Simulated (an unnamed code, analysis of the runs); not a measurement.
# Scatterers in a linear C chain, part 2 of 5

Which defect blocks the current most, and in which spin?

unnamed code; DFT LDA, plane waves, PAW; relaxation of a chain's period (the session's first sound run).

So far. Step 2 (Relaxing the period): The cell's length comes to 1.275 Å with no moment. Step 3 (The wire at its relaxed period): At the computed energy nearest the Fermi level there are 2 channels a spin, and the thermal average gives 2.00 G₀.

### Step 4. Transmission, 16 atoms, spin none, defect one atom moved sideways, not relaxed

This step: DFT LDA, plane waves, PAW; transmission of a junction in a chain (unnamed code).

System of this step: linear C chain, one atom moved sideways, not relaxed. The cell holds 16 atoms: 16 C. Its edges and angles: a = 7.500 Å, b = 7.500 Å, c = 20.407 Å, α = 90.0°, β = 90.0°, γ = 90.0°. Regions: held atoms, 8 atoms (8 C); free atoms, 8 atoms (8 C). Vacuum lies along a and b. The structure's axis is c.

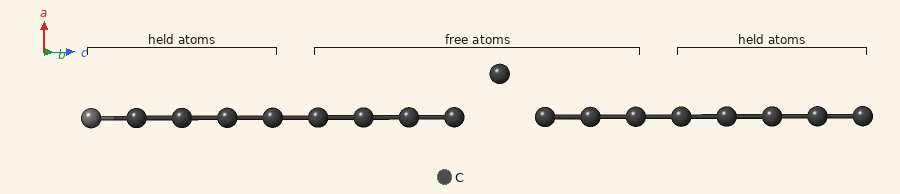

The cell of this step (carbon dark grey). Some periodic images of atoms are drawn too.

The cell is now read as a scatterer between two semi-infinite leads, named by two sites one period apart. The scattering states in its self-consistent potential are matched to the leads' states at each energy. One point across is taken, as for a wire in vacuum.

File input.yaml:

```yaml
crystal:
  lattice:
    - [7.5, 0.0, 0.0]
    - [0.0, 7.5, 0.0]
    - [0.0, 0.0, 20.4067574276]
  atoms:
    - { symbol: C, position: [0.5, 0.5, 0.0] }
    - { symbol: C, position: [0.5, 0.5, 0.0625] }
    - { symbol: C, position: [0.5, 0.5, 0.125] }
    - { symbol: C, position: [0.5, 0.5, 0.1875] }
    - { symbol: C, position: [0.5, 0.5, 0.25] }
    - { symbol: C, position: [0.5, 0.5, 0.3125] }
    - { symbol: C, position: [0.5, 0.5, 0.375] }
    - { symbol: C, position: [0.5, 0.5, 0.4375] }
    - { symbol: C, position: [0.66, 0.5, 0.5] }
    - { symbol: C, position: [0.5, 0.5, 0.5625] }
    - { symbol: C, position: [0.5, 0.5, 0.625] }
    - { symbol: C, position: [0.5, 0.5, 0.6875] }
    - { symbol: C, position: [0.5, 0.5, 0.75] }
    - { symbol: C, position: [0.5, 0.5, 0.8125] }
    - { symbol: C, position: [0.5, 0.5, 0.875] }
    - { symbol: C, position: [0.5, 0.5, 0.9375] }
kpoints:
  mp_grid: { grid: [1, 1, 6] }
scf:
  occupations: { method: fermi_dirac, width: 0.05 }
hamiltonian:
  xc: lda
output:
  transmission:
    e_range: [-2, 2]
    de: 0.035
    kmesh: [1, 1]
    reduced_basis: true
    leads: [[15, 0]]
  dos: { projected: true, e_range: [-4, 3] }
  write_potential: true
  write_density: true
  volumetric_format: npy
  elf: true
```

Command:

```console
dft run input.yaml --threads 4 --pin off --max-ram 8192MiB --backend cpu --events-out ev --progress --plain --runs-dir out
```

Numbers of over 12 decimals in the logs are rounded to 6 here.

Output:

```text
[...]
Crystal: 16 atoms, lattice volume = 1147.880 Å³
Basis set: ecut = 420 eV, 22501 PW (Γ)
Bands: 48, of which v1, the nominal top of the filled ones, is band 32 counted from 1 (31 counted from 0)
Symmetry: 4 space group operations
[...]
k-points: 4 of 6
[...]
SCF iter   1: F=—  HF=-3862.121324 eV  |F-HF|=—  |Δ(HF+E_count)|=         —  Δρ=5.09e-3  dr2=3.45e-1  ethr=1.77e-3  ⟨swp⟩=13.5  Hψ=1328  notcnv=0  defer=14
[...]
SCF iter   9: F=-3862.105745 eV  HF=-3862.105745 eV  |F-HF|=2.56e-8  |Δ(HF+E_count)|=   1.84e-6  Δρ=2.67e-6  dr2=9.13e-8  ethr=1.56e-10  ⟨swp⟩=19.0  Hψ=1130  notcnv=0
SCF 1 converged in 9 iterations: F = -3862.105745 eV  dr2 = 9.13e-8
[...]
transmission: 26 of 156 steps passed
transmission: 52 of 156 steps passed
[...]
transmission: 156 of 156 steps passed
WARN: The output density's exchange-correlation potential varies sharply where the density is thin. Do not read a vacuum level from v_tot or v_xc, or from such a field of the output density. On a cell that repeats whose density bears no net charge and no dipole along the vacuum's axis use v_es (v_loc + v_h of the components); under efield.dipole_correction with no amplitude use v_es + v_field, which holds any externa [...]
SCF converged after 9 iterations
Free energy (F): -3862.105745 eV
[...]
Internal energy: -3862.051085 eV  (E = F + TS)
E sigma→0 (E₀):  -3862.078415 eV
Entropy (-TS):   -0.054660 eV (-3.416 meV/atom)
Fermi energy:    -4.162101 eV
[...]
--- Band table (eV) ---
  k-point 0: bands = [... 28 lower, -6.1297, -5.7324, -5.0103, -4.1503, -3.9606, -3.8563, -2.8649, -1.8876, ... 12 higher]
  k-point 1: bands = [... 28 lower, -6.0872, -5.6089, -5.0513, -4.2758, -4.1116, -3.5310, -2.8826, -2.0281, ... 12 higher]
  k-point 2: bands = [... 28 lower, -6.0070, -5.3639, -5.1320, -4.6110, -4.0378, -3.1659, -2.9203, -2.3219, ... 12 higher]
  k-point 3: bands = [... 28 lower, -5.9672, -5.1842, -5.1727, -4.8160, -4.0018, -2.9405, -2.9244, -2.5472, ... 12 higher]
--- Transmission ---
  basis      : 497 plane waves across, 26 finite elements along
  points     : 1, standing for a mesh of 1 x 1
[...]
crystal 0  : C1, at the sites [15, 0], period 1.2754 Å, over 19.13 Å; its Hamiltonian steps by up to 13.9 meV
[...]
filled         : 67.3 meV over the level at which it is neutral
    channels       : 2.000000e0 a spin
[...]
junction   : crystal 0 to crystal 0, 0.11 to 19.24 Å
    transmission   : 9.830170e-1 a spin
    error estimate : 1.483621e-4 a spin from the reduction of the transverse basis, at the most 2.002493e-4 at -0.985000 eV
    conductance    : 1.3549e14 S/m² at 300 K (1.3550e14 on every other energy)
    error estimate : 0.0 % from the energy spacing and 0.0 % from band edges of the leads and from resonances (wavevectors taken as independent; lower de), 0.0 % from the reduction of the transverse basis, 0.5 % from the steps of its leads' Hamiltonians or their offsets (lay more layers), 1.1 % from the distance to neutral
    resistance     : 3.7508e-3 Ω µm² beyond half of each lead's own
```

Wall time 19 s (4 threads of Arm Neoverse V1, shared host); peak memory 1.2 GiB.

This step gave:

```yaml
energy_at_zero_smearing: -3862.0784 eV
transmission_at_the_energy_nearest_the_fermi_level_one_spin: 0.9830
step_of_the_lead_s_hamiltonian: 13.9 meV
conductance_of_the_junction: 0.9836 G₀
```

Transmission, one spin against energy, zero at the Fermi level:

```csv
energy (eV),"transmission, one spin"
-2.000,0.420
-1.790,0.470
-1.615,0.522
-1.405,0.594
-1.195,0.669
-0.985,0.742
-0.810,0.798
-0.600,0.857
-0.390,0.908
-0.215,0.945
-0.005,0.983
0.205,1.01
0.415,1.03
0.485,1.03
0.590,1.03
0.800,1.00
1.010,0.946
1.185,0.880
1.395,0.785
1.605,0.682
1.815,0.581
```

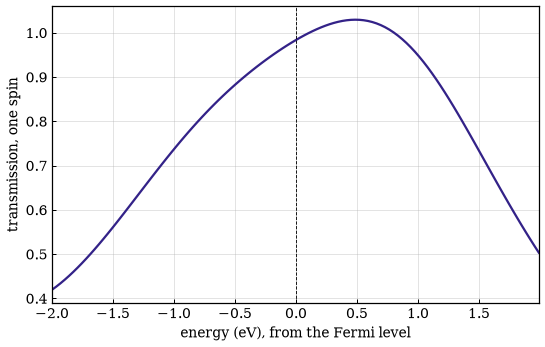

Transmission, one spin against energy.

The open channels of the lead, one spin stays at 2 for energy from -2 to 1.99 eV.

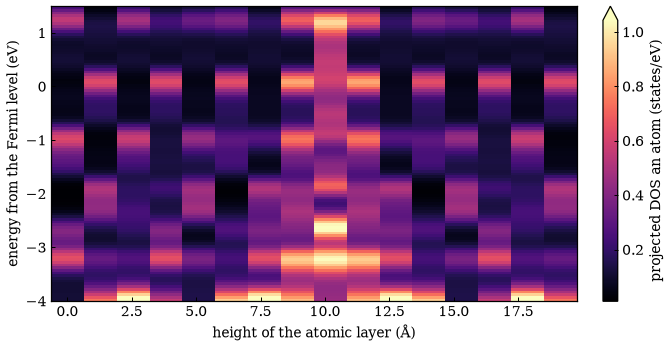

Projected DOS an atom over height of the atomic layer and energy from the Fermi level. Layers: C C C C C C C C C C C C C C C C (hydrogen named only where alone); broadened by a Gaussian of 0.15 eV, since few k-points sample the long cell.

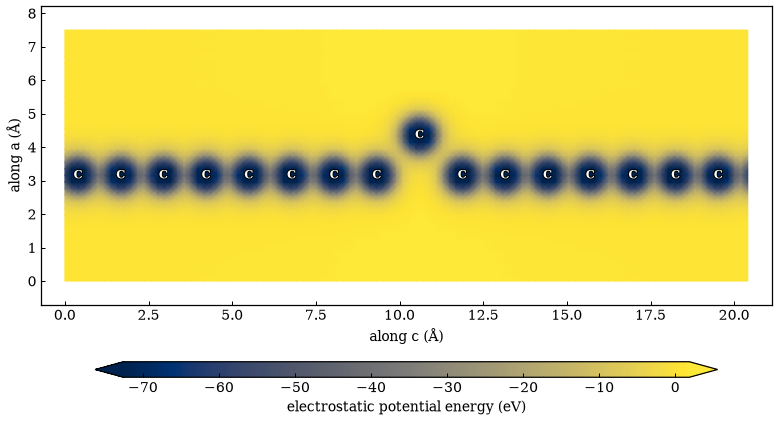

Electrostatic potential energy in the ca plane at fractional y = 0.500, with atoms of C within 0.2 Å of it. With pseudopotentials it is smooth inside the atoms' cores, unlike the true potential.

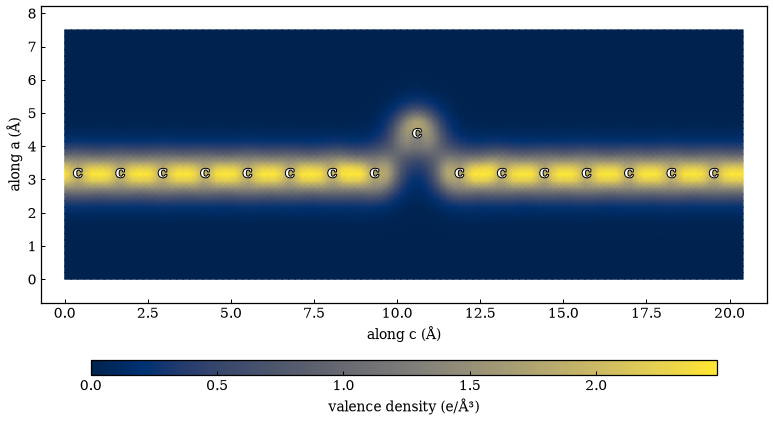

Valence density in the ca plane at fractional y = 0.500, with atoms of C within 0.2 Å of it. It is the smooth field of the valence electrons, not physical close to the nuclei.

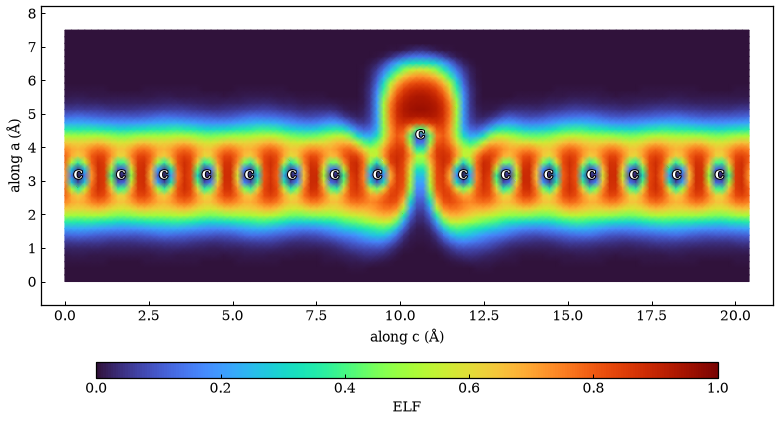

ELF in the ca plane at fractional y = 0.500, with atoms of C within 0.2 Å of it. It is the smooth field of the valence electrons, not physical close to the nuclei.

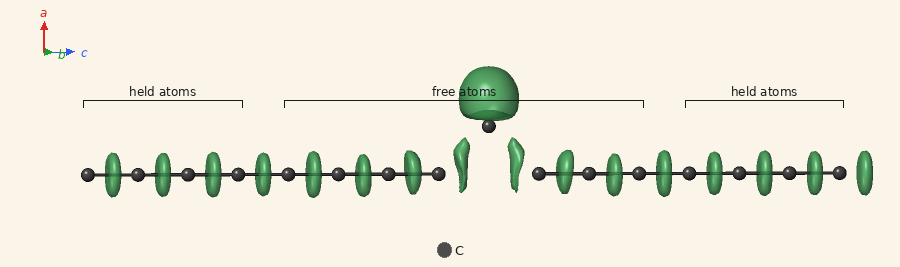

Surface of ELF = 0.85.

By hand: the program gives 1.3549 × 10^14 S/m² over the cell's cross-section of 56.25 Å² = 5.625 × 10^-19 m², so one cell conducts 7.621 × 10^-5 S. Divided by G0 = 2e²/h = 7.748 × 10^-5 S this is 0.984 G0, a resistance of 13.1 kΩ.

The conductance is 0.984 G₀, with 2 channels a spin open in the lead. The lead's Hamiltonian steps by 13.9 meV, which the program lets pass, though it counts in the error estimate.

### Step 5. Conductance and thermopower from T(E), 16 atoms

This step: Landauer integrals over the computed T(E), interpolated linearly between its energies (analysis of the runs above).

Conductance and thermopower are moments of T(E) over the thermal window; sliding the window along E stands for a gate that leaves T(E) rigid.

This step gave:

```
conductance at 300 K, interpolated from T(E) : 0.9836 G₀
thermopower at 300 K                         : -1.195 μV/K
Lorenz number over L0                        : 0.9986
```

T(E) held rigid; rough near sharp steps of T(E). The conductance at 300 K by shift of the leads' level:

```csv
shift of the leads' level (eV),conductance at 300 K (G₀)
-1.50,0.561
-1.25,0.650
-1.00,0.737
-0.75,0.816
-0.50,0.882
-0.25,0.938
0.00,0.984
0.25,1.02
0.50,1.03
0.75,1.01
1.00,0.949
1.25,0.852
1.50,0.734
```

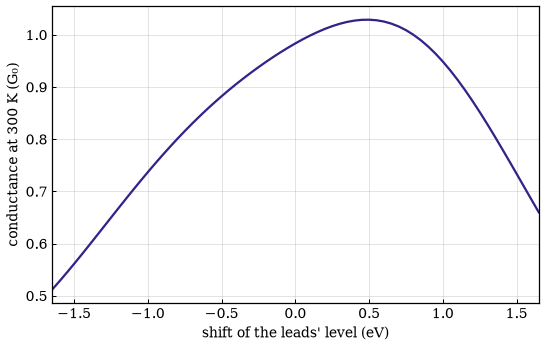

Conductance at 300 K against shift of the leads' level.

T(E) held rigid; rough near sharp steps of T(E). The thermopower at 300 K by shift of the leads' level:

```csv
shift of the leads' level (eV),thermopower at 300 K (μV/K)
-1.50,-4.48
-1.25,-4.03
-1.00,-3.33
-0.75,-2.62
-0.50,-2.03
-0.25,-1.58
0.00,-1.19
0.25,-0.704
0.50,0.0572
0.75,1.15
1.00,2.48
1.25,3.80
1.50,4.90
```

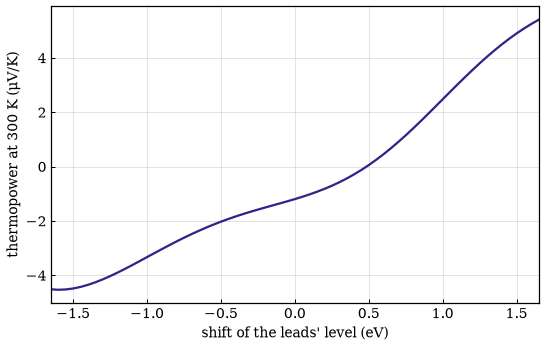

Thermopower at 300 K, plotted against shift of the leads' level.

The two levels move by half the bias each and T(E) is held rigid. Table of current from the zero-bias T(E) by bias:

```csv
bias (V),current from the zero-bias T(E) (μA)
0.000,0
0.100,7.62
0.200,15.2
0.300,22.8
0.400,30.4
0.500,38.0
0.600,45.6
0.700,53.1
0.800,60.6
0.900,68.1
1.000,75.5
1.100,82.9
1.200,90.2
1.300,97.5
1.400,105
1.500,112
1.600,119
1.700,126
1.800,133
1.900,139
2.000,146
```

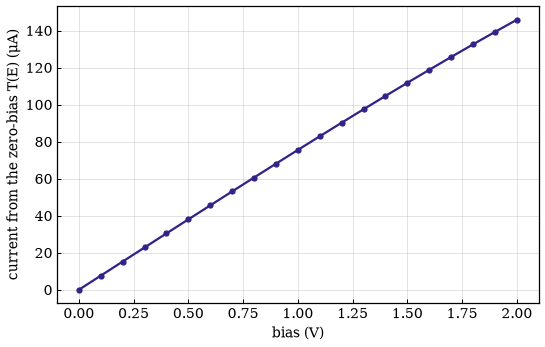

Current from the zero-bias T(E) against bias.

By hand, Mott's formula: S = −(π²k²T/3e) d ln T/dE, and π²k²T/3e = 7.33 μV/K × eV at 300 K. The computed T is 0.971 at -0.075 eV and 0.994 at +0.065 eV, so d ln T/dE ≈ 0.165 per eV and S ≈ -1.21 μV/K, against -1.19 from the integrals.

The thermopower is -1.19 μV/K. The Lorenz ratio is 1.00, where the Wiedemann-Franz law gives 1. Moving the level by up to 0.1 eV either way gives -1.4 to -1.0 μV/K.

(Part 2 of 5 ends here.)

[Logs are printed without paths, hosts, clocks, repeated set-up lines and the standing remarks that a program may print on its own settings, such as how far it seeks lower states.]

[Hosts, paths, dates, database ids (printed as entryN), source tags and the programs' standing remarks are cut or masked in the printed files.]
